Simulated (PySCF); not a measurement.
NMR shielding calculation of C5H7F3S

- system: C5H7F3S
- method: GIAO X3LYP/pcSseg-1 NMR shielding, non-relativistic, gas phase (PySCF 2.14.0)

The geometry comes from this level: GFN2-xTB. It belongs to a series of runs on one base structure; here: X3LYP/pcSseg-1; aux def2-qzvpp-jkfit. Figures and captions count atoms from 1; the log counts them from 0 in places.

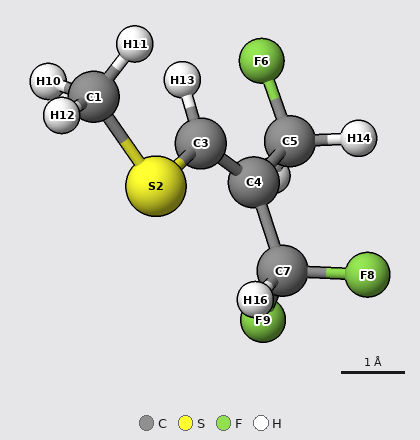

Figure 1. The input geometry (ball-and-stick view, seen at a tilt; atoms are numbered from 1 in the order of the input).

The input
```
{"job": {"kind": "nmr", "xc": "X3LYP", "basis": "pcSseg-1", "pop": true, "scf": {"aux": "def2-qzvpp-jkfit"}}, "charge": 0, "multiplicity": 1}
C      3.060411     0.109423    -0.566168
S      1.598871    -0.971453    -0.502412
C      0.401922     0.209339    -0.048894
C     -0.894833    -0.027666     0.148933
C     -1.870931     1.047386     0.540661
F     -1.259297     2.265527     0.661339
C     -1.507019    -1.387220    -0.000336
F     -2.496625    -1.379438    -0.933706
F     -2.106294    -1.783678     1.154657
H      3.231817     0.544352     0.413869
H      2.908315     0.880562    -1.315343
H      3.900288    -0.518328    -0.845393
H      0.786861     1.209849     0.071943
H     -2.655287     1.151258    -0.219520
H     -2.329962     0.815971     1.510044
H     -0.775835    -2.156939    -0.285845
```

The first line tells a small driver script what to run in PySCF; the rest is the geometry in Å.

Machine: 1 CPU thread, shared host.

Run as:
```bash
OMP_NUM_THREADS=1 python <driver script> task.json out
```

The program's output
```
final grid: 140208 points
cycle   1  E = -892.0539589213  dE =  1.147e+00  |g| = 8.402e-01  |ddm| = 3.677e+00
cycle   2  E = -891.9276000907  dE =  1.264e-01  |g| = 1.267e+00  |ddm| = 1.451e+00
cycle   3  E = -892.1662009114  dE = -2.386e-01  |g| = 9.632e-02  |ddm| = 9.305e-01
cycle   4  E = -892.1675176042  dE = -1.317e-03  |g| = 5.904e-02  |ddm| = 1.413e-01
cycle   5  E = -892.1683278377  dE = -8.102e-04  |g| = 1.553e-02  |ddm| = 6.384e-02
cycle   6  E = -892.1683831164  dE = -5.528e-05  |g| = 4.384e-03  |ddm| = 1.915e-02
cycle   7  E = -892.1683875041  dE = -4.388e-06  |g| = 1.324e-03  |ddm| = 5.475e-03
cycle   8  E = -892.1683879324  dE = -4.283e-07  |g| = 2.221e-04  |ddm| = 1.700e-03
cycle   9  E = -892.1683879447  dE = -1.231e-08  |g| = 6.605e-05  |ddm| = 3.048e-04
cycle  10  E = -892.1683879456  dE = -9.272e-10  |g| = 1.521e-05  |ddm| = 7.404e-05
converged SCF energy = -892.1683879456

GIAO shielding tensors (ppm)
atom      isotropic    diamagn.    paramagn.     s11        s22        s33       span
  0 C      159.134     249.371     -90.237    136.526    157.834    183.041     46.515
  1 S      478.877    1058.328    -579.450    306.729    449.795    680.108    373.379
  2 C       41.279     259.531    -218.252    -51.594     42.773    132.657    184.251
  3 C       49.725     264.623    -214.898    -46.258     61.643    133.788    180.046
  4 C       96.837     237.144    -140.307     69.671     73.109    147.731     78.061
  5 F      445.116     475.694     -30.578    412.479    451.162    471.706     59.227
  6 C       62.444     241.002    -178.559     44.892     64.056     78.383     33.491
  7 F      306.631     471.083    -164.452    185.648    338.275    395.971    210.323
  8 F      306.698     471.153    -164.454    185.803    338.226    396.066    210.264
  9 H       29.251      30.140      -0.890     24.266     27.523     35.963     11.697
 10 H       29.252      30.110      -0.858     24.271     27.522     35.963     11.692
 11 H       29.740      28.184       1.557     24.988     26.780     37.454     12.466
 12 H       25.684      35.435      -9.751     22.067     22.779     32.206     10.139
 13 H       26.182      27.035      -0.853     21.329     27.463     29.756      8.427
 14 H       26.182      27.060      -0.878     21.328     27.465     29.753      8.425
 15 H       24.955      29.734      -4.779     21.735     24.112     29.017      7.282
```

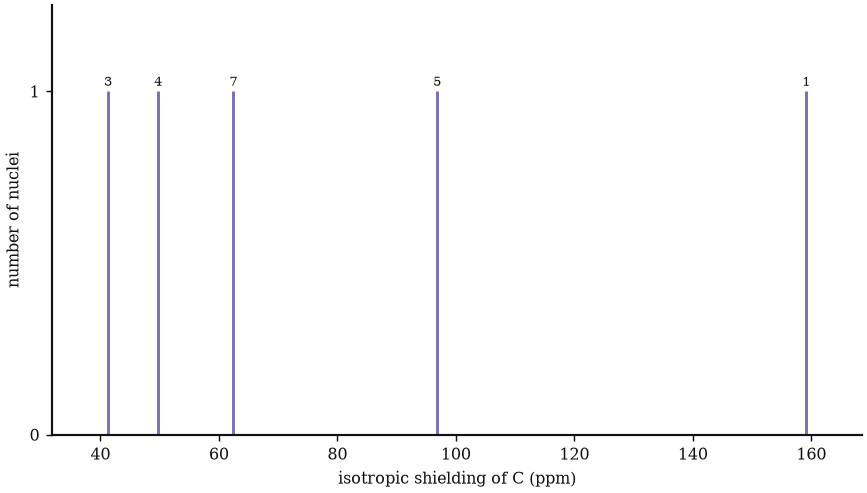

Figure 2. Isotropic shieldings of the carbon nuclei in this fixed geometry, labelled by atom number; shielding grows to the right, so chemical shift grows to the left. The least shielded is C3 (41.3 ppm), the most shielded C1 (159.1 ppm).

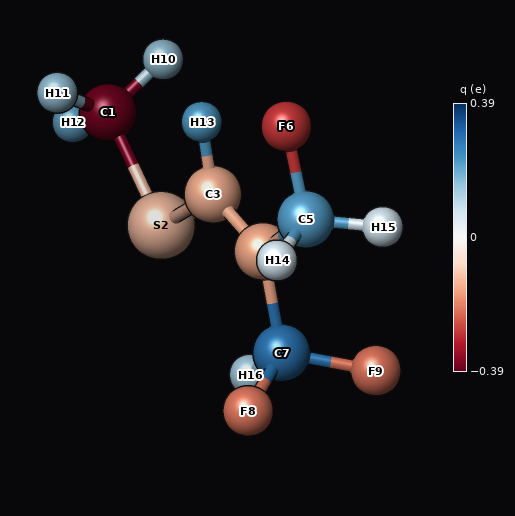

Figure 3. ESP-fitted charges, as the colour of each atom (ball-and-stick view, seen at a tilt; atoms are numbered from 1 in the order of the input). By element: C −0.37 to +0.28, S −0.11, F −0.28 to −0.20 and H +0.07 to +0.22 e.

Results in brief

| quantity | value |
| --- | --- |
| outcome | converged |
| total energy | −892.168388 hartree |
| HOMO | −6.39 eV |
| LUMO | −0.62 eV |
| dipole moment | 2.81 D |
| isotropic shielding, C | 41.3 to 159.1 ppm |
| isotropic shielding, S | 478.9 ppm |
| isotropic shielding, F | 306.6 to 445.1 ppm |
| isotropic shielding, H | 25.0 to 29.7 ppm |
| wall time | 28 s |
| peak memory | 0.84 GiB |

Notes

Settings chosen away from the usual ones: X3LYP/pcSseg-1; aux def2-qzvpp-jkfit.

Hardware used: one thread of Arm Neoverse V1. The machine was shared with other jobs.
